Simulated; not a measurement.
Ga₈SbAs₇, 64 atoms, a = 11.44 Å, b = 11.44 Å, c = 11.44 Å, α = 90.00°, β = 90.00°, γ = 90.00°.

Space group F-43m; a generated structure, not necessarily the stable one.

Level of theory: DFT PBEsol, scalar-relativistic, plane waves, PAW.

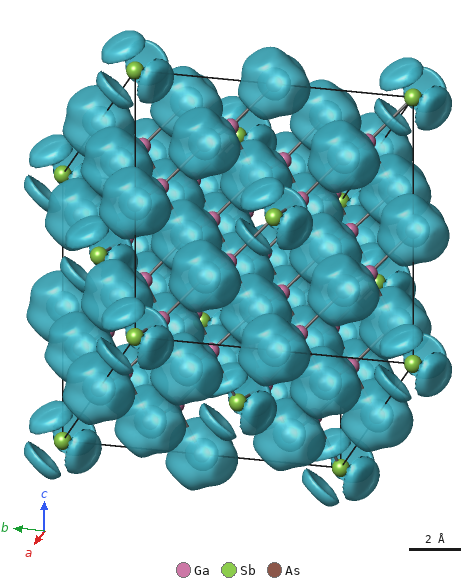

Ga₈SbAs₇. Isosurface of the ELF at 0.55 (cyan), seen at an oblique angle. Only the valence region is drawn (cores and ρ < 0.01 e/Å³ removed). Sticks mark near contacts.

In a PAW calculation such maps are meaningful between the atoms, not at the nuclei.

Describe the localisation domains.

Answer. The surface consists of 16 regions between bonded Ga–Sb atoms and 28 regions on As in which the atom's valence shell and bonds are merged, counted in one cell of 64 atoms. Any copies at cell faces, edges or corners count once.

Values along some short contacts:
Ga–As (2.45 Å): the ELF peaks at about 0.80 between the atoms. Ga–Sb (2.57 Å): the ELF peaks at about 0.70 between the atoms.

The run behind this (16 atoms in its input) took 26 s of wall time on 4 threads of Intel Xeon Platinum 8175M (Skylake/Cascade Lake), with a peak memory of 1.6 GiB. The host was shared, and the program was a development build.
